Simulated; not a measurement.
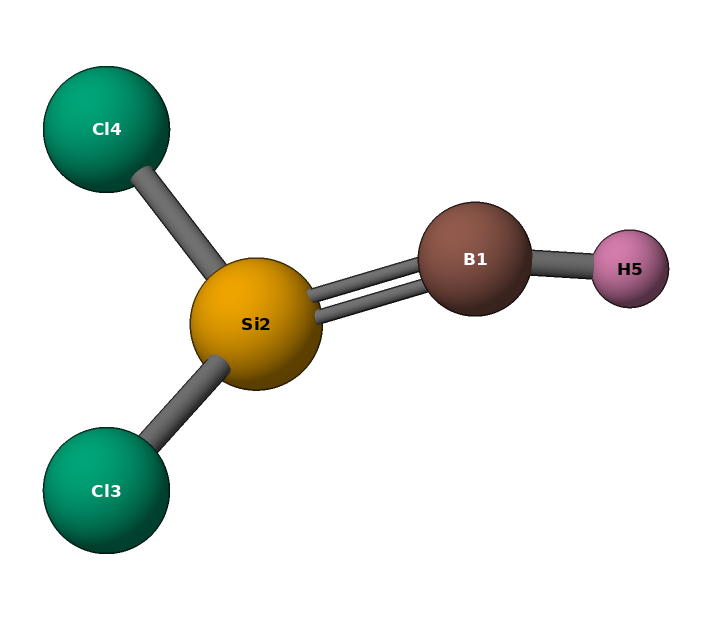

The questions are on Mulliken charges. Computed geometry: PBE0-D4/def2-TZVP optimisation. No frequency run is at hand to confirm it as a minimum. Properties computed with RKS PBE0-D4/def2-TZVP.

List the Mulliken charges.

```json
{"atom": "B1", "value (e)": "−0.03"}
{"atom": "Si2", "value (e)": "0.30"}
{"atom": "Cl3", "value (e)": "−0.18"}
{"atom": "Cl4", "value (e)": "−0.18"}
{"atom": "H5", "value (e)": "0.10"}
```

Mulliken values depend strongly on the basis set and can even reverse the polarity of a bond.

Timing: the PBE0-D4/def2-TZVP relaxation behind this (5 atoms in its input) took 21 s of wall time on 2 threads of Intel Xeon Platinum 8488C. The host was shared with other jobs. The program was a development build.
